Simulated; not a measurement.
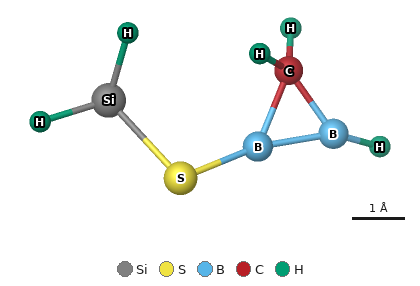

*The input geometry (ball-and-stick view, seen at a tilt).*

## Run report: CH6B2SSi, nudged elastic band (part 1 of 2)

CH6B2SSi, computed with UKS PBE0/6-31G*.

The run did not end well. It belongs to a series of runs on one base structure; here: band between the two ends.

**Input file**
```yaml
crystal:
  periodic: [false, false, false]
  atoms:
    - { symbol: Si, position_ang: [-1.043904, 0.326816, -1.791689] }
    - { symbol: S, position_ang: [1.039229, 0.733293, -1.391373] }
    - { symbol: B, position_ang: [1.122025, 0.361269, 0.344128] }
    - { symbol: B, position_ang: [1.554164, 0.110159, 1.823896] }
    - { symbol: C, position_ang: [0.337454, -0.658775, 1.362945] }
    - { symbol: H, position_ang: [-1.916089, 1.171061, -0.935779] }
    - { symbol: H, position_ang: [-1.269238, 0.638011, -3.226516] }
    - { symbol: H, position_ang: [-1.338107, -1.109459, -1.536576] }
    - { symbol: H, position_ang: [1.829428, 0.534786, 2.897371] }
    - { symbol: H, position_ang: [-0.538753, -0.840308, 1.988416] }
    - { symbol: H, position_ang: [0.289291, -1.323853, 0.485775] }
magnetization:
  spin_polarized: true
basis:
  gaussian: { orbitals: "6-31G*" }
hamiltonian:
  xc: pbe0
neb:
  order_check: false
  images: 9
  f_tol: 0.05
  max_iterations: 23
  final_atoms:
    - { symbol: Si, position_ang: [-0.83069999, 0.6221795, -1.72252518] }
    - { symbol: S, position_ang: [1.05338353, 1.53767735, -1.20245173] }
    - { symbol: B, position_ang: [1.43436275, 0.77326558, 0.37697852] }
    - { symbol: B, position_ang: [0.58553699, -0.39639274, 1.12922087] }
    - { symbol: C, position_ang: [-0.096622, -1.39509256, 1.83019309] }
    - { symbol: H, position_ang: [-1.961422, 1.3811582, -1.12737727] }
    - { symbol: H, position_ang: [-0.95249038, 0.63234356, -3.20307022] }
    - { symbol: H, position_ang: [-0.8456622, -0.77570061, -1.20980713] }
    - { symbol: H, position_ang: [2.43436371, 1.19223443, 0.88906504] }
    - { symbol: H, position_ang: [-1.00659436, -1.86734694, 1.46493576] }
    - { symbol: H, position_ang: [0.25134397, -1.76132576, 2.79543625] }
  initial_path:
    images:
      - { positions_ang: [[-1.043904, 0.326816, -1.791689], [1.039229, 0.733293, -1.391373], [1.122025, 0.361269, 0.344128], [1.554164, 0.110159, 1.823896], [0.337454, -0.658775, 1.362945], [-1.916089, 1.171061, -0.935779], [-1.269238, 0.638011, -3.226516], [-1.338107, -1.109459, -1.536576], [1.829428, 0.534786, 2.897371], [-0.538753, -0.840308, 1.988416], [0.289291, -1.323853, 0.485775]] }
      - { positions_ang: [[-1.02505941, 0.37578135, -1.7667308], [1.05306679, 0.65188932, -1.39570813], [1.06930726, 0.26683691, 0.35257751], [1.41482995, 0.1519644, 1.87880054], [0.40053893, -0.75405004, 1.3943941], [-1.82722392, 1.27656652, -0.90621657], [-1.26327701, 0.70990244, -3.19530323], [-1.40480053, -1.01078369, -1.50412041], [1.62331005, 0.67151402, 2.51038718], [-0.50726801, -0.97982051, 1.90953165], [0.53207591, -1.41680072, 0.74298615]] }
      - { positions_ang: [[-1.00621482, 0.4247467, -1.7417726], [1.06690457, 0.57048563, -1.40004325], [1.01658952, 0.17240482, 0.36102703], [1.2754959, 0.1937698, 1.93370507], [0.46362385, -0.84932508, 1.4258432], [-1.73835885, 1.38207203, -0.87665413], [-1.25731602, 0.78179387, -3.16409046], [-1.47149406, -0.91210837, -1.47166481], [1.4171921, 0.80824205, 2.12340335], [-0.47578302, -1.11933301, 1.8306473], [0.77486082, -1.50974844, 1.00019729]] }
      - { positions_ang: [[-0.98737023, 0.47371205, -1.7168144], [1.08074236, 0.48908195, -1.40437838], [0.96387178, 0.07797273, 0.36947654], [1.13616184, 0.2355752, 1.98860961], [0.52670878, -0.94460012, 1.4572923], [-1.64949377, 1.48757755, -0.8470917], [-1.25135503, 0.85368531, -3.13287768], [-1.53818759, -0.81343306, -1.43920922], [1.21107415, 0.94497007, 1.73641953], [-0.44429803, -1.25884552, 1.75176296], [1.01764574, -1.60269616, 1.25740844]] }
      - { positions_ang: [[-0.96852564, 0.52267741, -1.6918562], [1.09458014, 0.40767827, -1.4087135], [0.91115404, -0.01645937, 0.37792606], [0.99682779, 0.2773806, 2.04351415], [0.5897937, -1.03987516, 1.4887414], [-1.56062869, 1.59308306, -0.81752927], [-1.24539404, 0.92557674, -3.10166491], [-1.60488112, -0.71475774, -1.40675362], [1.0049562, 1.08169809, 1.3494357], [-0.41281304, -1.39835802, 1.67287861], [1.26043065, -1.69564388, 1.51461959]] }
      - { positions_ang: [[-0.94968105, 0.57164276, -1.666898], [1.10841793, 0.32627459, -1.41304863], [0.8584363, -0.11089146, 0.38637557], [0.85749374, 0.319186, 2.09841869], [0.65287863, -1.1351502, 1.5201905], [-1.47176362, 1.69858858, -0.78796683], [-1.23943305, 0.99746818, -3.07045214], [-1.67157464, -0.61608243, -1.37429803], [0.79883826, 1.21842611, 0.96245188], [-0.38132805, -1.53787053, 1.59399426], [1.50321556, -1.7885916, 1.77183073]] }
      - { positions_ang: [[-0.92588484, 0.58175011, -1.67802344], [1.09741105, 0.56855514, -1.37092925], [0.97362159, 0.06593995, 0.38449616], [0.80310239, 0.17607025, 1.90457912], [0.5029785, -1.18713867, 1.58219102], [-1.56969529, 1.6351025, -0.85584892], [-1.18204451, 0.92444325, -3.09697576], [-1.50639216, -0.64800606, -1.34139985], [1.12594335, 1.21318778, 0.94777451], [-0.50638131, -1.60376581, 1.56818256], [1.25284124, -1.78313843, 1.97655184]] }
      - { positions_ang: [[-0.90208863, 0.59185745, -1.68914887], [1.08640417, 0.81083569, -1.32880987], [1.08880688, 0.24277136, 0.38261675], [0.74871104, 0.0329545, 1.71073956], [0.35307838, -1.23912714, 1.64419154], [-1.66762697, 1.57161643, -0.92373101], [-1.12465598, 0.85141833, -3.12349937], [-1.34120967, -0.6799297, -1.30850167], [1.45304844, 1.20794944, 0.93309714], [-0.63143457, -1.6696611, 1.54237086], [1.00246693, -1.77768526, 2.18127294]] }
      - { positions_ang: [[-0.87829242, 0.6019648, -1.70027431], [1.07539729, 1.05311624, -1.28669049], [1.20399217, 0.41960277, 0.38073734], [0.69431969, -0.11016125, 1.51689999], [0.20317825, -1.29111562, 1.70619206], [-1.76555865, 1.50813035, -0.9916131], [-1.06726745, 0.7783934, -3.15002299], [-1.17602718, -0.71185334, -1.27560349], [1.78015353, 1.2027111, 0.91841978], [-0.75648784, -1.73555638, 1.51655916], [0.75209261, -1.7722321, 2.38599404]] }
      - { positions_ang: [[-0.85449621, 0.61207215, -1.71139974], [1.06439041, 1.2953968, -1.24457111], [1.31917746, 0.59643418, 0.37885793], [0.63992834, -0.25327699, 1.32306043], [0.05327813, -1.34310409, 1.76819258], [-1.86349033, 1.44464428, -1.05949519], [-1.00987891, 0.70536848, -3.1765466], [-1.01084469, -0.74377697, -1.24270531], [2.10725862, 1.19747277, 0.90374241], [-0.8815411, -1.80145166, 1.49074746], [0.50171829, -1.76677893, 2.59071515]] }
      - { positions_ang: [[-0.83069999, 0.6221795, -1.72252518], [1.05338353, 1.53767735, -1.20245173], [1.43436275, 0.77326558, 0.37697852], [0.58553699, -0.39639274, 1.12922087], [-0.096622, -1.39509256, 1.83019309], [-1.961422, 1.3811582, -1.12737727], [-0.95249038, 0.63234356, -3.20307022], [-0.8456622, -0.77570061, -1.20980713], [2.43436371, 1.19223443, 0.88906504], [-1.00659436, -1.86734694, 1.46493576], [0.25134397, -1.76132576, 2.79543625]] }
```

Command:
```bash
dft run input.yaml --threads 2 --pin off --max-ram 3072MiB --backend cpu --events-out ev --progress --plain --runs-dir out
```

**Output**
```
Engine: dft, x86_64-unknown-linux-gnu
Functional definition: PBE0
  parameter a = 0.25
  parameter kappa = 0.804
  parameter beta = 0.06672455060314922
  exchange = (1 - a)*pbe_x(kappa = kappa, mu = beta*pi^2/3) + a*exact_x
  correlation = pbe_c(beta = beta)
1043 factors; integrals over basis functions are off by at most 7.2e-4 eV
mean field evaluation 1: about -21184.2370 eV, gradient 2.6e1 eV
mean field evaluation 2: about -21182.1477 eV, gradient 3.2e1 eV
mean field evaluation 4: about -21187.7541 eV, gradient 1.4e0 eV
mean field evaluation 8: about -21187.7937 eV, gradient 3.6e-2 eV
mean field evaluation 16: about -21187.7937 eV, gradient 3.5e-5 eV
mean field -21187.79371438 eV, -778.6370574012 hartree, gradient 3.5e-5 eV, S^2 0.000000; 0 other end points of the search recorded, 0 dependent functions left out
the calculation of the forces begins
reference -21187.79374167 eV, -778.6370584040 hartree; 26, 26 occupied and 69, 69 virtual orbitals, 1043 factors
1043 factors; integrals over basis functions are off by at most 7.8e-4 eV
mean field evaluation 32: about -21188.0265 eV, gradient 4.6e-5 eV
mean field -21188.02653427 eV, -778.6456133740 hartree, gradient 4.6e-5 eV, S^2 0.000000; 1 other end points of the search recorded, 0 dependent functions left out
[... from here on the field's lines of each further geometry are left out, up to the last ...]
NEB iter   1: max|band force component| = 6.079e1 eV/Å  barrier→ = 13.3373 eV  barrier← = 13.5702 eV  Δτ_max = 0.2000 Å  (832 SCF iters)
NEB iter   2: max|band force component| = 8.272e0 eV/Å  barrier→ = 2.7963 eV  barrier← = 3.0291 eV  Δτ_max = 0.2000 Å  (367 SCF iters)
NEB iter   3: max|band force component| = 3.630e0 eV/Å  barrier→ = 2.5949 eV  barrier← = 2.8277 eV  Δτ_max = 0.2000 Å  (449 SCF iters)
NEB iter   4: max|band force component| = 2.010e0 eV/Å  barrier→ = 2.7483 eV  barrier← = 2.9812 eV  Δτ_max = 0.1984 Å  (333 SCF iters)
NEB iter   5: max|band force component| = 1.349e0 eV/Å  barrier→ = 2.4514 eV  barrier← = 2.6843 eV  Δτ_max = 0.1992 Å  (352 SCF iters)
NEB iter   6: max|band force component| = 1.671e0 eV/Å  barrier→ = 2.0445 eV  barrier← = 2.2773 eV  Δτ_max = 0.1004 Å  (483 SCF iters)
NEB iter   7: max|band force component| = 1.391e0 eV/Å  barrier→ = 2.0375 eV  barrier← = 2.2703 eV  Δτ_max = 0.1005 Å  (346 SCF iters)
NEB iter   8: max|band force component| = 9.226e-1 eV/Å  barrier→ = 2.0293 eV  barrier← = 2.2622 eV  Δτ_max = 0.1001 Å  (349 SCF iters)
NEB iter   9: max|band force component| = 9.105e-1 eV/Å  barrier→ = 2.0137 eV  barrier← = 2.2465 eV  Δτ_max = 0.0501 Å  (346 SCF iters)
NEB iter  10: max|band force component| = 5.548e-1 eV/Å  barrier→ = 2.0039 eV  barrier← = 2.2368 eV  Δτ_max = 0.0501 Å  (315 SCF iters)
NEB iter  11: max|band force component| = 5.838e-1 eV/Å  barrier→ = 2.0023 eV  barrier← = 2.2351 eV  Δτ_max = 0.0251 Å  (320 SCF iters)
NEB iter  12: max|band force component| = 6.208e-1 eV/Å  barrier→ = 1.9986 eV  barrier← = 2.2314 eV  Δτ_max = 0.0251 Å  (306 SCF iters)
NEB iter  13: max|band force component| = 6.291e-1 eV/Å  barrier→ = 1.9972 eV  barrier← = 2.2300 eV  Δτ_max = 0.0502 Å  (304 SCF iters)
NEB iter  14: max|band force component| = 6.803e-1 eV/Å  barrier→ = 1.9983 eV  barrier← = 2.2312 eV  Δτ_max = 0.0250 Å  (320 SCF iters)
NEB iter  15: max|band force component| = 6.659e-1 eV/Å  barrier→ = 1.9987 eV  barrier← = 2.2315 eV  Δτ_max = 0.0502 Å  (304 SCF iters)
NEB iter  16: max|band force component| = 9.268e-1 eV/Å  barrier→ = 1.9994 eV  barrier← = 2.2322 eV  Δτ_max = 0.0250 Å  (345 SCF iters)
NEB iter  17: max|band force component| = 6.343e-1 eV/Å  barrier→ = 1.9981 eV  barrier← = 2.2309 eV  Δτ_max = 0.0504 Å  (379 SCF iters)
NEB iter  18: max|band force component| = 5.493e-1 eV/Å  barrier→ = 1.9933 eV  barrier← = 2.2261 eV  Δτ_max = 0.1001 Å  (329 SCF iters)
NEB iter  19: max|band force component| = 5.344e-1 eV/Å  barrier→ = 1.9770 eV  barrier← = 2.2098 eV  Δτ_max = 0.0500 Å  (308 SCF iters)
NEB iter  20: max|band force component| = 4.138e-1 eV/Å  barrier→ = 1.9642 eV  barrier← = 2.1970 eV  CI = image 5  Δτ_max = 0.1005 Å  (314 SCF iters)
NEB iter  21: max|band force component| = 3.014e-1 eV/Å  barrier→ = 1.9707 eV  barrier← = 2.2035 eV  CI = image 5  Δτ_max = 0.1003 Å  (316 SCF iters)
NEB iter  22: max|band force component| = 1.358e0 eV/Å  barrier→ = 1.9729 eV  barrier← = 2.2057 eV  CI = image 5  Δτ_max = 0.0501 Å  (318 SCF iters)
the calculation of the forces begins
reference -21187.69633247 eV, -778.6334786820 hartree; 26, 26 occupied and 69, 69 virtual orbitals, 1043 factors
these checks for a lower state are left out or cut short: starts, cluster_reference, orbital_swaps, neighbouring_geometries, increment
1043 factors; integrals over basis functions are off by at most 7.9e-4 eV
mean field -21187.94425654 eV, -778.6425897233 hartree, gradient 1.1e-5 eV, S^2 0.000000; 0 other end points of the search recorded, 0 dependent functions left out
the calculation of the forces begins
reference -21187.94428434 eV, -778.6425907450 hartree; 26, 26 occupied and 69, 69 virtual orbitals, 1043 factors
NEB iter  23: max|band force component| = 3.686e-1 eV/Å  barrier→ = 1.9633 eV  barrier← = 2.1961 eV  CI = image 5  Δτ_max = 0.1000 Å  (315 SCF iters)
```

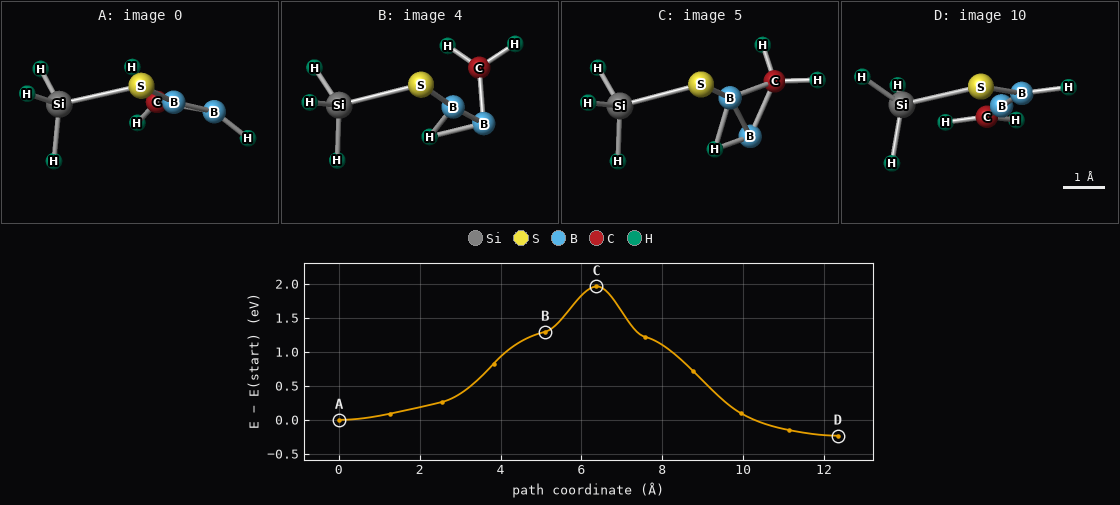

*Images of the last band (counted from 0; ball-and-stick, seen at a tilt) above the energy along the path; the line is a cubic interpolation that uses the forces.*

The highest image is number 5, 1.963 eV above the start and 2.196 eV above the end (the climbing image); the end lies 0.233 eV below the start. The path is 12.34 Å long. The band had not converged after 23 iterations.

Timing: the PBE0/6-31G* path search behind this (11 atoms in its input) lasted 19 min of wall time on 2 threads of Intel Xeon Platinum 8488C (Sapphire Rapids), with a peak memory of 0.37 GiB. The host was shared with other jobs. The program was a development build.
